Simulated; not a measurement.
## Run report: Ga$_{2}$AsN, single-point calculation

The run: single-point calculation of Ga$_{2}$AsN (R3m, 4 atoms in the cell). Method and program: DFT, pw91, plane waves, PAW.

The structure was built on a prototype by a generator; it need not be a known phase. The geometry comes from this level: r2SCAN.

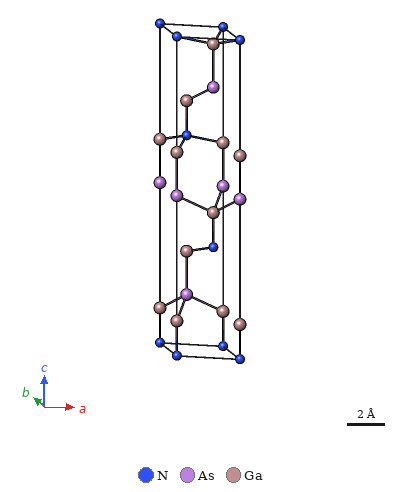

Fig. 1: The structure (ball-and-stick view of the cell 3 times as large as that of the calculation, set on its symmetry axes, seen slightly off an axis). Near neighbours in the crystal (not all of them lie inside the picture): N has 4 Ga at 1.95 to 2.14 Å; As has 4 Ga at 2.33 to 2.44 Å; Ga has 1 As at 2.44 Å and 3 N at 2.14 Å; Ga has 3 As at 2.33 Å and 1 N at 1.95 Å.

## The input
```yaml
crystal:
  lattice:
    - [1.7964273745, 1.0371678282, 5.9832816445]
    - [-1.7964273745, 1.0371678282, 5.9832816445]
    - [0.0, -2.0743356565, 5.9832816445]
  atoms:
    - { symbol: "N", position: [0.0008591724, 0.0008591724, 0.0008591724] }
    - { symbol: As, position: [0.5019512133, 0.5019512133, 0.5019512133] }
    - { symbol: Ga, position: [0.6378321106, 0.6378321106, 0.6378321106] }
    - { symbol: Ga, position: [0.1093575037, 0.1093575037, 0.1093575037] }
kpoints:
  mp_grid: { grid: [6, 6, 6] }
hamiltonian:
  xc: pw91
scf:
  occupations: { method: fermi_dirac, width: 0.02 }
  n_extra_bands: 5
output:
  forces: true
  stress: true
  eigenvalues: true
```

Run on 4 threads of Arm Neoverse N1, 90 GiB of memory available, shared host.

Launched with:
```bash
dft run input.yaml --threads 4 --pin off --max-ram 3686MiB --backend cpu --events-out ev --progress --plain --runs-dir out
```

## What the program printed
```
Error: YAML parse error: error: line 14 column 7: hamiltonian.xc: unknown variant `pw91`, expected one of `lda`, `lda-pw`, `pw92`, `pbe`, `pbesol`, `rpbe`, `revpbe`, `blyp`, `pbe0`, `revpbe0`, `b3lyp`, `b3lyp5`, `hse06`, `wpbeh`, `hiss`, `lc_wpbe`, `cam_b3lyp`, `hf`, `r2scan`, `r2scanh`, `r2scan0`, `r2scan50`
  --> <input>:14:7
   |
12 |   mp_grid: { grid: [6, 6, 6] }
13 | hamiltonian:
14 |   xc: pw91
   |       ^ hamiltonian.xc: unknown variant `pw91`, expected one of `lda`, `lda-pw`, `pw92`, `pbe`, `pbesol`, `rpbe`, `revpbe`, `blyp`, `pbe0`, `revpbe0`, `b3lyp`, `b3lyp5`, `hse06`, `wpbeh`, `hiss`, `lc_wpbe`, `cam_b3lyp`, `hf`, `r2scan`, `r2scanh`, `r2scan0`, `r2scan50`
15 | scf:
16 |   occupations: { method: fermi_dirac, width: 0.02 }
   |
```

## Outcome

```tsv
quantity	value
outcome	refused by the program
space group (tolerance 0.01 Å)	R3m (160)
```

## Diagnosis

Some settings of this run were drawn to be unusual or wrong. The program refused the input: “YAML parse error: error: line 14 column 7: hamiltonian.xc: unknown variant `pw91`, expected one of `lda`, `lda-pw`, `pw92`, `pbe`, `pbesol`, `rpbe`, `revpbe`, `blyp`, `pbe0`, `revpbe0`, `b3lyp`, `b3lyp5`, `hse06`, `wpbeh`, `hiss`, `lc_wpbe`, `cam_b3lyp`, `hf`, `r2scan`, `r2scanh`, `r2scan0`, `r2scan50` --> …”

Time and hardware: the run behind this (4 atoms in its input) lasted 0.02 s of wall time on 4 threads of Arm Neoverse N1. The machine was shared, and the program was a development build.
